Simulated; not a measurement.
# C$_{2}$H$_{5}$AlF$_{2}$O (SMILES CC[O][Al]([F])[F]): what the fields show

The calculation's input:

```
crystal:
  periodic: [false, false, false]
  atoms:
    - {symbol: C, position_ang: [0.351203, -0.773167, 1.119552]}
    - {symbol: C, position_ang: [0.295152, -0.952595, -0.380588]}
    - {symbol: O, position_ang: [0.234743, 0.271520, -1.069706]}
    - {symbol: Al, position_ang: [-0.575342, 1.717585, -0.950155]}
    - {symbol: F, position_ang: [-0.209773, 2.926759, -1.987737]}
    - {symbol: F, position_ang: [-1.748929, 1.995755, 0.161054]}
    - {symbol: H, position_ang: [0.418646, -1.742875, 1.619077]}
    - {symbol: H, position_ang: [-0.544808, -0.265625, 1.487725]}
    - {symbol: H, position_ang: [1.227313, -0.184882, 1.404593]}
    - {symbol: H, position_ang: [-0.570658, -1.567628, -0.653404]}
    - {symbol: H, position_ang: [1.187953, -1.481745, -0.729712]}
basis:
  gaussian: {orbitals: def2-TZVPP}
hamiltonian: {xc: pbe0, dispersion: d4}
output: {orbitals: {seedname: orbitals}}
```

Launched as:

```sh
dft run in.yaml --threads 4 --pin off --events-out ev --progress --plain --max-ram 10444MiB
```

Geometry: PBE0-D4/def2-TZVP.

Method: RKS PBE0-D4/def2-TZVPP.

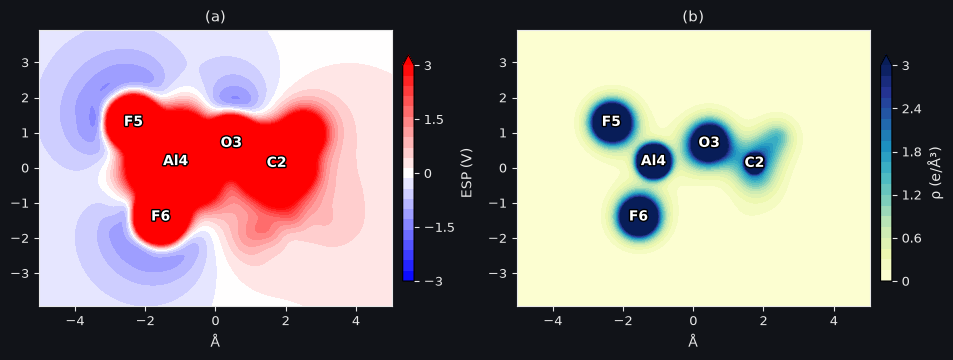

Figure 1. (a) molecular electrostatic potential; (b) electron density on the plane of atoms F5, Al4 and F6.

**What does the map show?**

The section cuts through C, O, Al and F sites. C–O (1.41 Å): ρ is about 2 e/Å³ halfway, with its minimum of 1.7 e/Å³ about 0.5 Å from C. Al–F (1.63 Å): the density is about 0.95 e/Å³ at the midpoint. Al–O (1.66 Å): ρ is about 0.95 e/Å³ halfway. In this plane, outside the dense part of the molecule, the potential is most negative (−1.4 V) near F5.

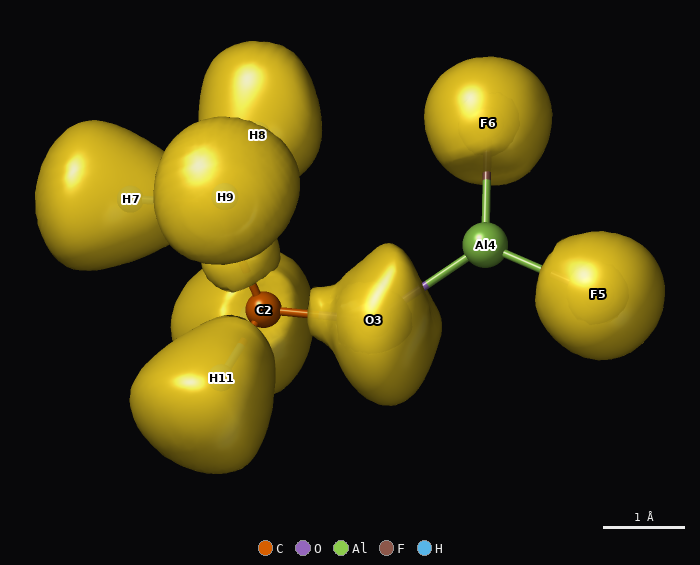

Figure 2. Isosurface of the ELF at 0.75 (yellow), seen across its widest extent. Core shells and regions of very low density are left out.

**Describe the localisation domains.**

The ELF exceeds this value in one region between bonded C–C atoms (shared pairs), five regions around hydrogen nuclei, one region on O in which the atom's valence shell and bonds are merged and two regions wrapped around F (the valence shell of each).


C–O (1.41 Å): the ELF peaks at about 0.85 between the atoms (a polar covalent bond). C–C (1.51 Å): the ELF peaks at about 0.95 between the atoms: localised, covalent bonding.

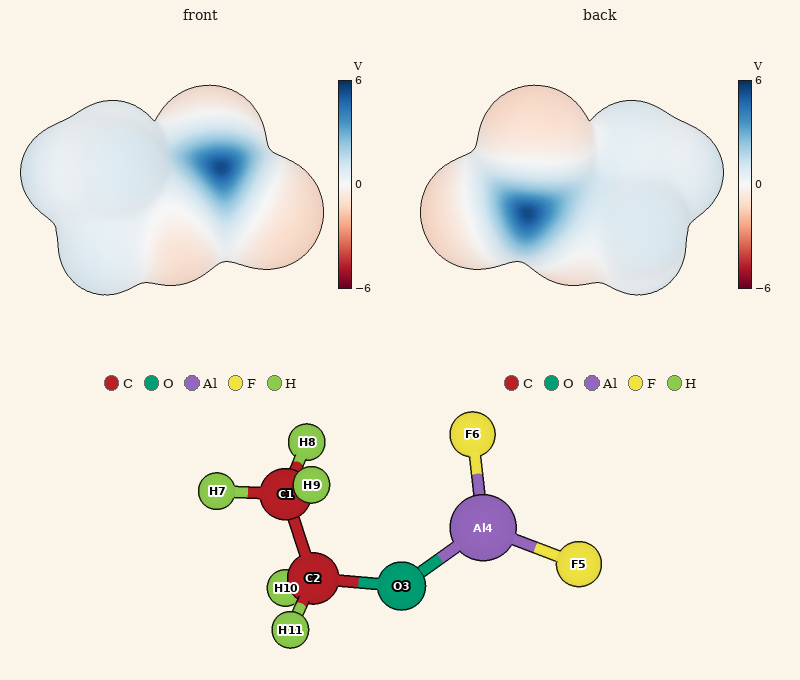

Figure 3. The electrostatic potential painted on the density surface at 0.002 e/bohr³, seen from the front and from behind; red is negative and blue positive. The bare structure is drawn below in the same view.

**Which sites attract a positive test charge, and which a negative one?**

A positive charge is drawn to the negative regions and a negative charge to the positive ones. The most negative region (about −1.2 V, or −28 kcal/mol for a unit charge) lies over F5, the most positive (about +5.1 V, or +118 kcal/mol for a unit charge) over Al4.

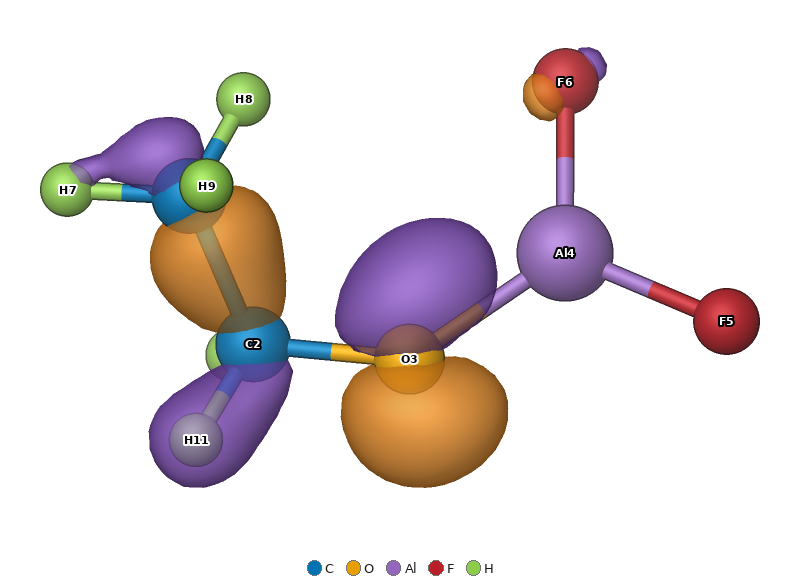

Figure 4. The HOMO−1 at ±0.2 Å⁻³ᐟ² (orange and purple are the two phases), seen across its widest extent.

**Where does this orbital lie, and at what energy?**

It lies mainly on O3 (about 50 %), C2 (about 15 %) and C1 (about 15 %). Its energy is −8.77 eV.

Cost: a run of the PBE0-D4/def2-TZVPP single point behind this (11 atoms in its input) took 2.5 s on 4 threads of Arm Neoverse V2. The host was shared, and the program was a development build.
